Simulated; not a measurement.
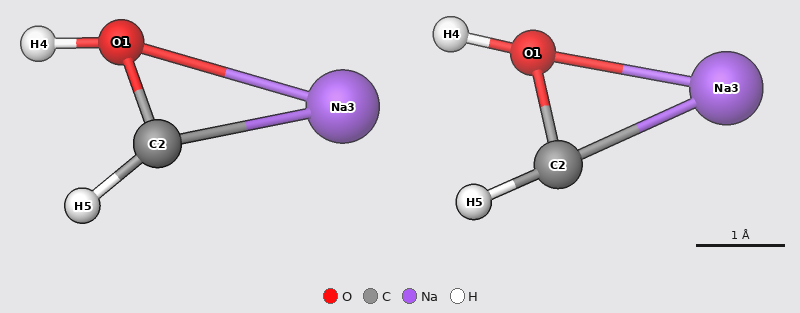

Two geometries of CH$_{2}$NaO (multiplicity 2), drawn at one scale. One is the start of a relaxation, the other its converged end. The picture is a ball-and-stick view, seen at a tilt.

Theory: UKS r2SCANh/def2-SVPD. (collinear spin; force threshold 0.02 eV/Å; at most 40 steps)

**Which of the two is the end point?**

The right one is the relaxed one. The run prepares the start of a later molecular dynamics calculation, from a guessed geometry. The largest move after the best rigid fit is that of Na3, 0.28 Å. Largest moves by element: Na 0.28 Å, C 0.27 Å, O 0.23 Å, H 0.20 Å. Some distances before and after: O1–Na3 2.636 → 2.241 Å, C2–Na3 2.315 → 2.209 Å, O1–C2 1.398 → 1.468 Å, C2–H5 1.111 → 1.106 Å. Bond angles that change, for instance: Na3–C2–H5 146.3° → 179.4°, Na3–O1–H4 156.6° → 177.5°, O1–C2–Na3 86.7° → 71.9°. After 10 geometry steps the energy has fallen by 2.48 kcal/mol. The largest force component goes from 0.74 to 0.01 eV/Å. The run took 72 s on 2 threads of Arm Neoverse N1 (shared host), peak memory 0.21 GiB.
